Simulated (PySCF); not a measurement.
C$_{3}$H$_{10}$OSSi$_{2}$

The calculation's input:

```
{"job": {"kind": "uv", "xc": "CAM-B3LYP", "basis": "def2-SVPD", "nstates": 8, "ntriplets": 3}, "charge": 0, "multiplicity": 1}
C     -3.032641     0.703233    -0.001020
O     -1.690809     0.559848     0.388421
C     -0.975201    -0.374223    -0.394760
Si     0.753250    -0.395392     0.408963
C      2.030031    -1.489971    -0.538591
S      3.439420    -0.328045    -0.808328
Si     2.261362     1.317676    -0.023362
H     -3.570094    -0.250546     0.074112
H     -3.482320     1.427825     0.674923
H     -3.108388     1.068219    -1.033165
H     -1.465555    -1.356767    -0.356082
H     -0.964320    -0.061531    -1.448058
H      0.594091    -0.881927     1.787456
H      1.713130    -1.850142    -1.515242
H      2.412238    -2.339344     0.020402
H      3.021505     1.957597     1.046742
H      2.057303     2.305519    -1.083981
```

Launched as:

```sh
OMP_NUM_THREADS=1 python probes_run.py task.json out
```

Geometry: GFN2-xTB.

Level of theory: PySCF, CAM-B3LYP/def2-SVPD, SCF density, gas phase.

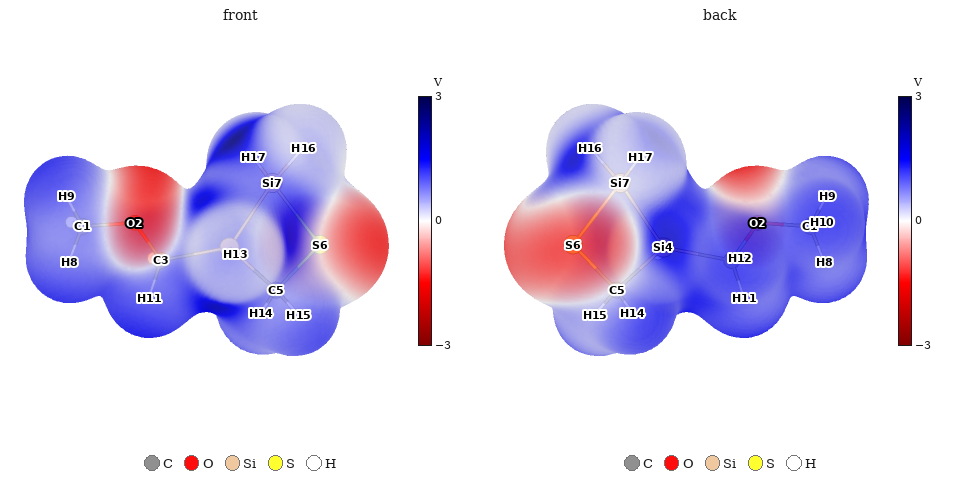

Figure 1. The molecular electrostatic potential painted on the density surface at 0.004 e/bohr³, seen from the front and from behind; red is negative and blue positive.

Q: Where is the surface potential most negative and most positive?

A: The most negative region (about −1.3 V) lies over O2 and S6, the most positive (about +2.1 V) over Si7.

Q: How polar is the molecule by this calculation?

A: Its dipole moment is 3.22 D.

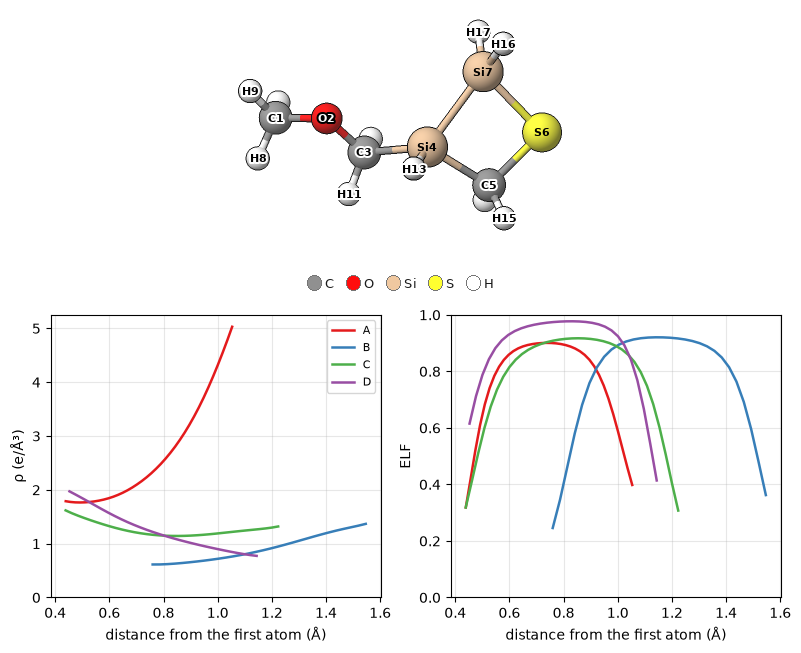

Figure 2. Total electron density and ELF along straight lines between neighbouring atoms. The curves leave out the atomic cores. The structure is drawn too.

Q: Which curve belongs to which contact (C–O, C–S, C–Si and Si–S)? The first atom named is at distance zero.

A: Curve A: C–O (1.40 Å): ρ at the midpoint is about 2.1 e/Å³, with its minimum of 1.8 e/Å³ about 0.5 Å from C; the ELF peaks at about 0.90 between the atoms; a shared but strongly polarised pair. Curve B: Si–S (2.17 Å): ρ at the midpoint is about 0.79 e/Å³; the ELF peaks at about 0.90 between the atoms: localised, covalent bonding. Curve C: C–S (1.85 Å): the density is about 1.2 e/Å³ at the midpoint; the ELF peaks at about 0.90 between the atoms (localised, covalent bonding). Curve D: C–Si (1.91 Å): the density is about 0.95 e/Å³ at the midpoint; the ELF peaks at about 1 between the atoms (localised, covalent bonding).

Time and hardware: the TDDFT CAM-B3LYP/def2-SVPD run behind this (17 atoms in its input) took 2 min on one thread of Arm Neoverse V1, with a peak memory of 1.1 GiB. The host was shared with other jobs, which can slow a run.
